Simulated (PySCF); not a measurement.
# AlH9O3Si3: what the fields show

Input

```
{"job": {"kind": "nmr", "xc": "PBE0", "basis": "pcSseg-1"}, "charge": 0, "multiplicity": 1}
Si    -1.497885     2.434120    -1.688763
O     -0.752405     1.227656    -0.856352
Al     0.011175    -0.001941    -0.000599
O      0.104453    -1.547130    -0.656187
Si     0.144847    -3.066656    -1.284322
O      0.684788     0.315176     1.506580
Si     1.348733     0.630357     2.978050
H     -1.555849     2.101886    -3.144726
H     -0.749129     3.716702    -1.522241
H     -2.892120     2.620450    -1.183872
H     -0.625517    -3.121195    -2.563872
H     -0.458820    -4.038054    -0.322161
H      1.556966    -3.472160    -1.557094
H      0.271560     0.845160     3.991351
H      2.197620     1.858308     2.908434
H      2.201004    -0.515283     3.419220
```

Launched as:

```sh
OMP_NUM_THREADS=1 python cluster_run.py task.json out
```

Geometry: PBE0-D3(BJ)/def2-SVP.

Computed with PySCF 2.14.0, PBE0/pcSseg-1, SCF density, gas phase, non-relativistic.

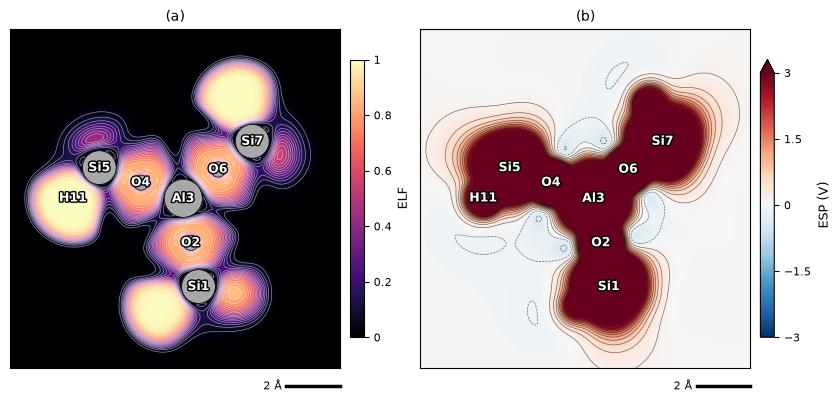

Figure 1. (a) ELF; (b) molecular electrostatic potential on the plane of atoms O2, Al3 and O6. Grey discs cover the atomic cores in the ELF map.

Question: What do the fields say about this system?

Answer: Atoms in the plane: Si, O, Al and H.
Si–O (1.64 Å): the ELF peaks at about 0.85 between the atoms: a polar covalent bond.
Al–O (1.68 Å): the ELF peaks at about 0.85 in the valence shell of O, 0.6 Å from its nucleus, and is about 0.35 at the midpoint.
Si–H (1.49 Å): the ELF climbs to about 1 towards the hydrogen, as it does in any bond to H.
The ELF also peaks beside O6 and O4, away from the bonds: lone-pair regions.
In this plane, outside the dense part of the molecule, the potential is most negative (−0.5 V) near O6.

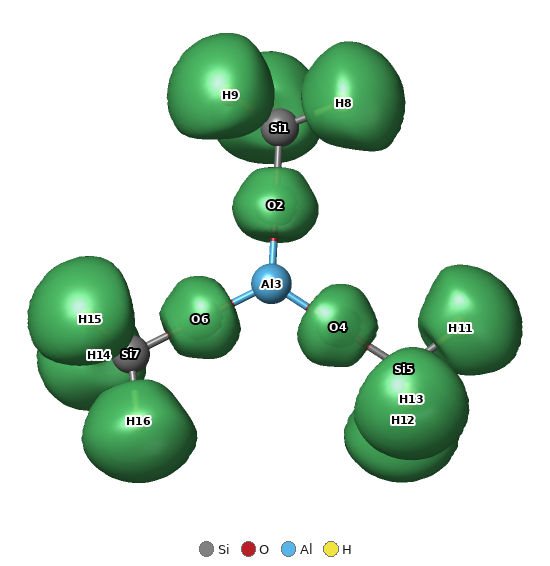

Figure 2. Isosurface of the ELF at 0.75 (green), seen across its widest extent. Only the valence region is drawn (cores and ρ < 0.01 e/Å³ removed).

Question: Describe the localisation domains.

Answer: The ELF exceeds this value in nine regions around hydrogen nuclei and three regions wrapped around O (the valence shell of each).

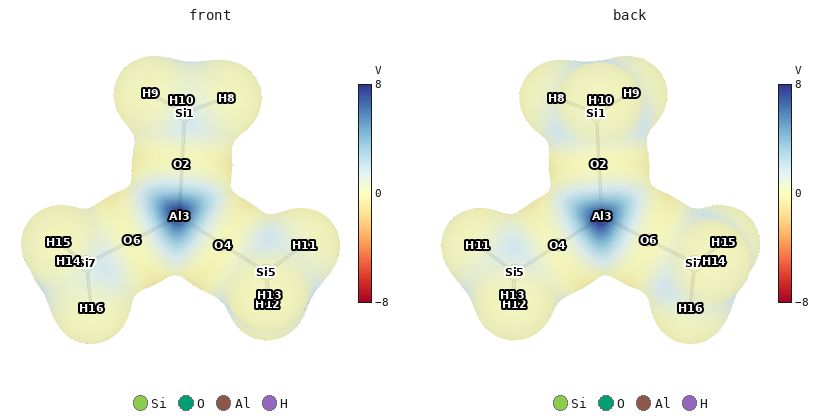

Figure 3. The molecular electrostatic potential painted on the density surface at 0.004 e/bohr³, seen from the front and from behind; the colour scale runs from red (negative) to blue (positive).

Question: Where is the surface potential most negative and most positive?

Answer: The most negative region (about −0.4 V) lies over O2, the most positive (about +6.7 V) over Al3.

Question: What dipole moment does the calculation give?

Answer: Its dipole moment is zero.

Run time: the PBE0/pcSseg-1 NMR shielding run behind this (16 atoms in its input) needed 56 s of wall time on one thread of Intel Xeon Platinum 8488C, with a peak memory of 1 GiB. The host was shared, so the time is rough.
